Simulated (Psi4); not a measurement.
## Energy and gradient calculation, with input and output: CaF

The run: energy and gradient calculation of CaF, multiplicity 4, SMILES [F][Ca]. Method and program: BLYP/def2-TZVPP, UKS (Psi4 1.11).

The run did not end well. The geometry is that of the parent species in another charge or spin state. The geometry comes from this level: PBE0-D4/def2-TZVP.

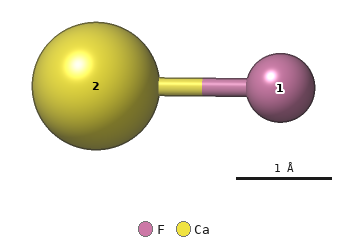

Figure 1. The input geometry (ball-and-stick view, seen on its broad side; atoms are numbered from 1 in the order of the input). Sticks mark near contacts. Bond lengths as drawn: Ca–F 1.95 Å.

### What the run reported

```json
{"quantity": "outcome", "value": "stopped at the time limit"}
{"quantity": "hardware", "value": "1 thread of Intel Xeon @ 2.50GHz (Skylake/Cascade Lake), 189 GiB of memory available, shared host"}
{"quantity": "wall time", "value": "5.1 min"}
{"quantity": "peak memory", "value": "0.45 GiB"}
```

### Diagnosis

The run was cut off by its time limit, so the output is incomplete.

### Input (caf.json)
```
{
  "schema_name": "qcschema_input",
  "schema_version": 1,
  "molecule": {
    "schema_name": "qcschema_molecule",
    "schema_version": 2,
    "symbols": ["F", "Ca"],
    "geometry": [0.0, 0.0, -0.09138716, 0.0, 0.0, 3.59295518],
    "molecular_charge": 0,
    "molecular_multiplicity": 4,
    "fix_symmetry": "c1",
    "fix_com": true,
    "fix_orientation": true
  },
  "driver": "gradient",
  "model": {
    "method": "blyp",
    "basis": "def2-TZVPP"
  },
  "keywords": {
    "reference": "uks",
    "puream": true,
    "e_convergence": 1e-09,
    "d_convergence": 1e-06,
    "scf_type": "pk",
    "dft_radial_points": 99,
    "dft_spherical_points": 590,
    "maxiter": 100,
    "soscf": true,
    "soscf_start_convergence": 0.001
  }
}
```

Command:
```bash
psi4 --qcschema caf.json -n 1 --memory 2200MB
```
